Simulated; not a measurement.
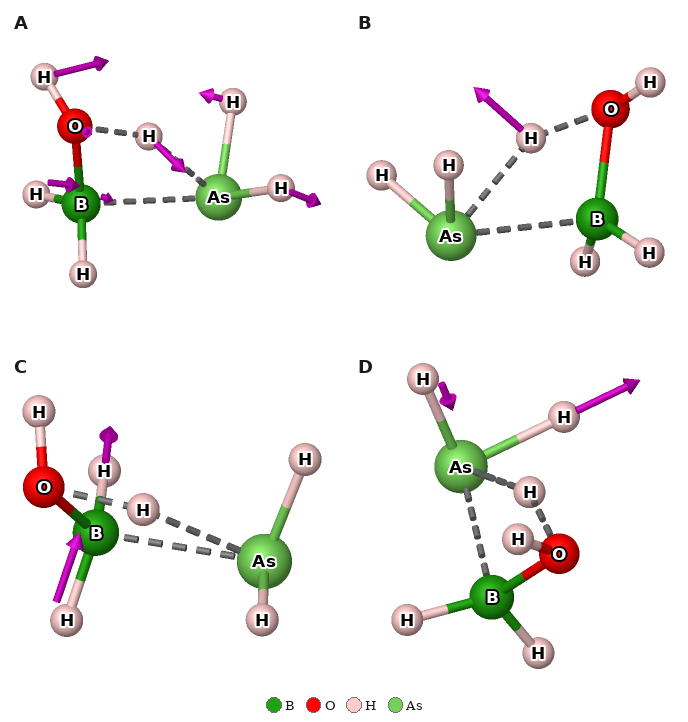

4 normal modes of one molecule or complex, as arrows. Broken sticks mark bonds that form or break. Harmonic vibrations computed with RKS PBE0-D4/def2-TZVP at a stationary point of the same level. It is a saddle point of order 1.

Match the panels to the wavenumbers 362 cm⁻¹, 1630 cm⁻¹, 2224 cm⁻¹, 2654 cm⁻¹.

A: 362 cm⁻¹
B: 1630 cm⁻¹
C: 2654 cm⁻¹
D: 2224 cm⁻¹

The PBE0-D4/def2-TZVP vibrational analysis behind this (9 atoms in its input) took 84 s of wall time on 4 threads of Arm Neoverse V1. The host was shared, and the program was a development build.
